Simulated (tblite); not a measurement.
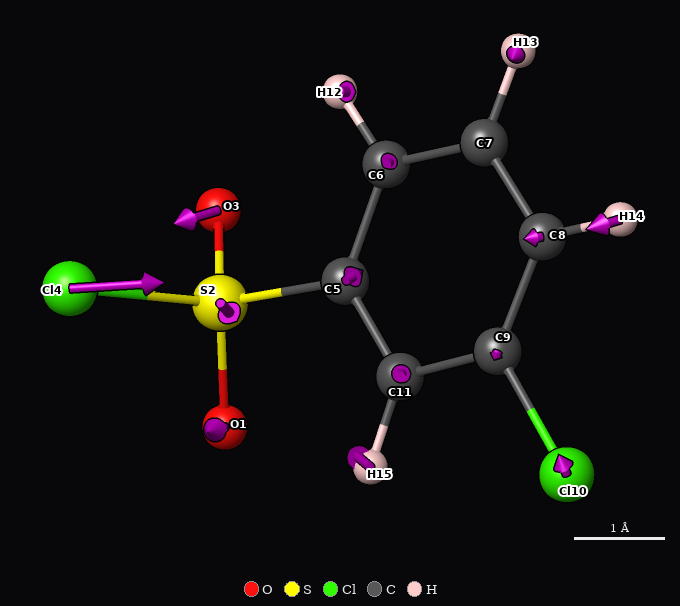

This is a relaxation of C$_{6}$H$_{4}$Cl$_{2}$O$_{2}$S. The starting structure is drawn; purple arrows show the displacements, 5 times their true length. The two geometries are superimposed by the best rigid fit.

The picture is a ball-and-stick view, seen at a tilt.

Method: GFN2-xTB geometry optimisation, gas phase (tblite 0.8.0). 

**What did the optimiser do to the structure, and how much energy did it gain?**

Over 47 geometry steps the energy falls by 0.766 eV. The atom that moves furthest after the best rigid fit is Cl4 (0.23 Å). By element the largest moves are Cl 0.23 Å, H 0.14 Å, O 0.14 Å, S 0.11 Å, C 0.07 Å. Some distances before and after: O1–S2 1.526 → 1.425 Å, C9–Cl10 1.767 → 1.718 Å, S2–Cl4 2.077 → 2.041 Å, S2–C5 1.740 → 1.776 Å. Among the angles between lasting bonds that change: O1–S2–O3 108.4° → 119.6°, Cl4–S2–C5 107.7° → 99.8°, O3–S2–Cl4 111.6° → 106.7°. Cost: 0.42 s on 1 thread of Arm Neoverse V2, with other jobs on the host.
